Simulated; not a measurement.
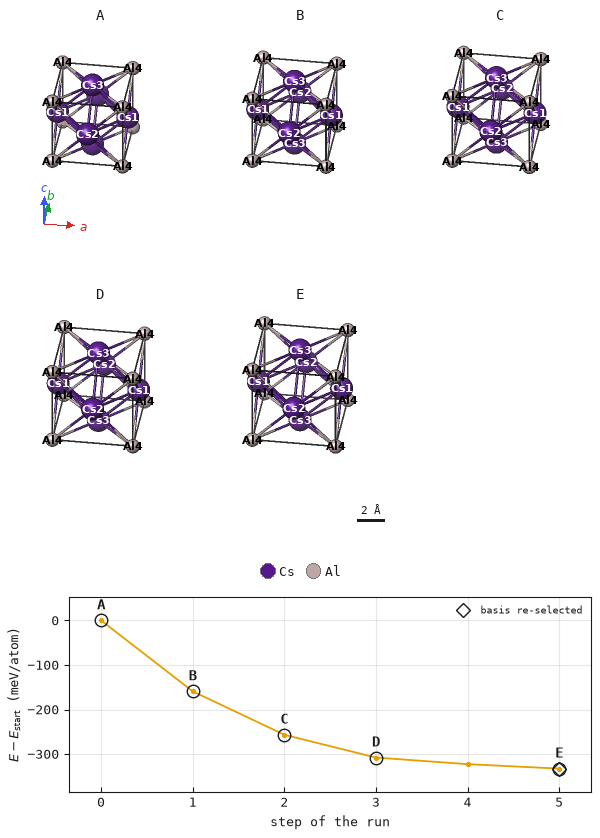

Frames of a relaxation of solid Cs3Al (built on the Cu3Au (L1_2)_221 type) (coarse preliminary run), marked on the history of the run. The picture is a ball-and-stick view of the cell of the calculation, seen from a free direction.

Case: Cu3Au (L1_2) type (Pm-3m, No. 221).

The calculation used DFT PBE, scalar-relativistic, plane waves, PAW.

Input
```yaml
crystal:
  lattice:
    - [5.2893095062, 0.0, 0.0]
    - [0.0, 5.2893095062, 0.0]
    - [0.0, 0.0, 5.2893095062]
  atoms:
    - { symbol: Cs, position: [0.0, 0.5, 0.5] }
    - { symbol: Cs, position: [0.5, 0.0, 0.5] }
    - { symbol: Cs, position: [0.5, 0.5, 0.0] }
    - { symbol: Al, position: [0.0, 0.0, 0.0] }
basis:
  ecutwfc: 420
kpoints:
  mp_grid: { grid: [4, 4, 4] }
hamiltonian:
  xc: pbe
scf:
  occupations: { method: gaussian, width: 0.1 }
  lower_state_search: "off"
output:
  forces: true
  stress: true
  eigenvalues: true
relax:
  adjacent_minimum: "off"
  f_tol: 0.04
  max_steps: 70
  cell: { stress_tol: 0.4 }
```

Launched with:
```bash
dft run input.yaml --threads 1 --pin off --max-ram 2560MiB --backend cpu --events-out ev --progress --plain --runs-dir out
```

Question: Describe the path.

Answer: After 4 accepted moves (5 points after the start) the energy has fallen by 333 meV per atom. All forces vanish by symmetry, so only the cell relaxes. Pressure: 5.89 GPa at the start and 0.31 GPa at the end. At 1 point the geometry stayed and the basis and grid were re-selected for the new cell (energy shift of 10.0 meV per atom at most each time). No atom moves by more than 0.005 Å relative to the cell. Cell: a = b = c 5.289 → 6.265 Å (+18.4 %). Volume +66.2 %. Near-neighbour distances that change, for instance: Cs1–Cs2 3.740 → 4.430 Å, Cs1–Al4 3.740 → 4.430 Å. The space group stays Pm-3m (No. 221). Energy changes below include the shifts from bases selected anew. From step 0 to 1: volume +15.4 %, energy −159 meV per atom. From step 1 to 2: volume +14.6 %, energy −97.5 meV per atom. From step 2 to 3: volume +13.9 %, energy −51.2 meV per atom. From step 3 to 5: volume +10.3 %, energy −24.9 meV per atom.

```csv
step,"E − E(0), meV/atom","pressure, GPa","volume, Å³/atom",note
0,0.00,5.89,36.994,
1,-159.21,3.35,42.684,
2,-256.72,1.79,48.916,
3,-307.90,0.72,55.728,
4,-322.73,0.15,61.468,
5,-332.76,0.31,61.468,"same geometry, new basis"
```

The PBE cell relaxation behind this (4 atoms in its input) took 16 s on one thread of Arm Neoverse V1, with a peak memory of 0.42 GiB. The host was shared with other jobs. The program was a development build.
